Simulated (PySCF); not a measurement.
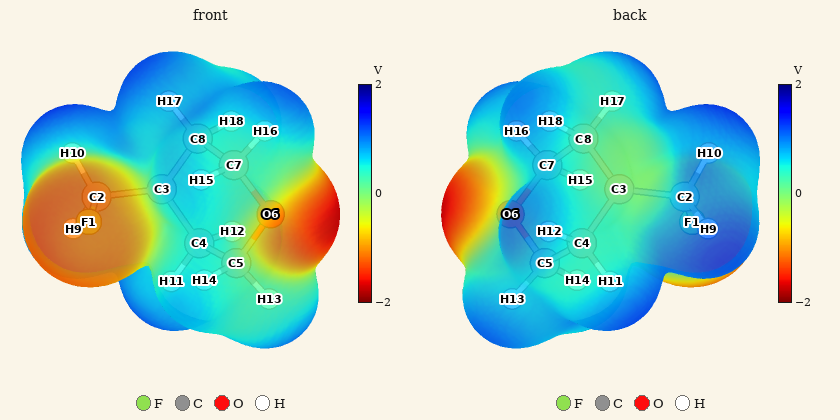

The picture shows: C6H10FO (SMILES FC[C]1CCOCC1) (doublet). The electrostatic potential painted on the density surface at 0.004 e/bohr³, seen from the front and from behind; the colour scale runs from red (negative) to blue (positive).

Geometry: GFN2-xTB.

Theory: UKS B3LYP, pcH-1 on C F H O, non-relativistic, mean-field spin-orbit, GIAO (PySCF 2.14.0, density-fitted response routines).

| atom | x (Å) | y (Å) | z (Å) |
| --- | --- | --- | --- |
| F | -1.1529 | -0.3594 | 2.0672 |
| C | -1.6511 | -0.8177 | 0.8270 |
| C | -0.7517 | -0.4681 | -0.2907 |
| C | 0.5127 | -1.2180 | -0.4934 |
| C | 1.6725 | -0.3814 | 0.1190 |
| O | 1.6963 | 0.9142 | -0.4156 |
| C | 0.5188 | 1.6258 | -0.1465 |
| C | -0.7065 | 0.9252 | -0.7993 |
| H | -1.7570 | -1.8998 | 0.9518 |
| H | -2.6331 | -0.3450 | 0.7290 |
| H | 0.4885 | -2.1991 | -0.0206 |
| H | 0.7233 | -1.3349 | -1.5602 |
| H | 2.6385 | -0.8296 | -0.1212 |
| H | 1.5424 | -0.3458 | 1.2099 |
| H | 0.3496 | 1.6971 | 0.9372 |
| H | 0.6604 | 2.6252 | -0.5624 |
| H | -1.6123 | 1.4817 | -0.5617 |
| H | -0.5472 | 0.9359 | -1.8811 |

Where is the surface potential most negative and most positive?

Answer. The most negative region (about −1.7 V) lies over O6, the most positive (about +1.2 V) over H9, H10, H11 and H17. O6 is a likely acceptor of a hydrogen bond.

Run time: the PySCF run behind this (18 atoms in its input) took 90 s of wall time on one thread of Arm Neoverse V1, with a peak memory of 0.96 GiB. The host was shared with other jobs.
